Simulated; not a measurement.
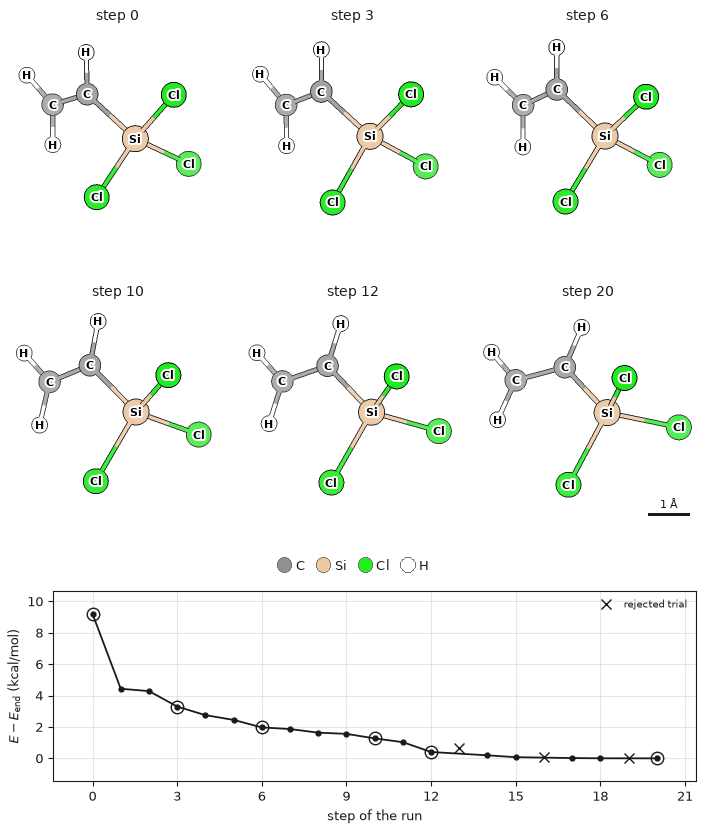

Frames of a relaxation of C2H3Cl3Si (coarse preliminary run), marked on the history of the run. A ball-and-stick model, seen from a free direction.

The start comes from a force field.

These are results of RKS PBE-D4/def2-SVP, not measurements. Set-up: force threshold 0.03 eV/Å; at most 200 steps.

Describe the path.

An H atom moves most after the best rigid fit: 1.12 Å. Largest moves by element: H 1.12 Å, Cl 0.69 Å, C 0.35 Å, Si 0.10 Å. Among the contacts that change: Cl–Si 1.953 → 2.069 Å, Cl–Si 2.023 → 2.068 Å, C–C 1.313 → 1.347 Å, C–H 1.071 → 1.103 Å. Bond angles that change, for instance: C–C–Si 129.4° → 123.6°, C–C–H 114.2° → 119.8°, Cl–Si–Cl 113.5° → 108.9°. Among other motions, groups turn about C–Si by about 60°. Over 17 accepted moves (20 points after the start) the energy falls by 9.21 kcal/mol. The largest force component goes from 2.4 to 0.004 eV/Å. The line search rejected the trial steps at points 13, 16, 19 of the run, counted from 0. From step 0 to 3: a Cl atom moves most (0.14 Å), energy −5.90 kcal/mol. From step 3 to 6: an H atom moves most (0.11 Å), energy −1.33 kcal/mol. From step 6 to 10: an H atom moves most (0.47 Å), energy −0.70 kcal/mol. From step 10 to 12: an H atom moves most (0.30 Å), energy −0.87 kcal/mol. From step 12 to 20: an H atom moves most (0.33 Å), energy −0.41 kcal/mol.

A run of the calculation behind this (9 atoms in its input) took 24 s of wall time on 4 threads of Arm Neoverse V2. Command: `dft run in.yaml --threads 4 --pin off --events-out ev --progress --plain --max-ram 10444MiB`. The host was shared, and the program was a development build.
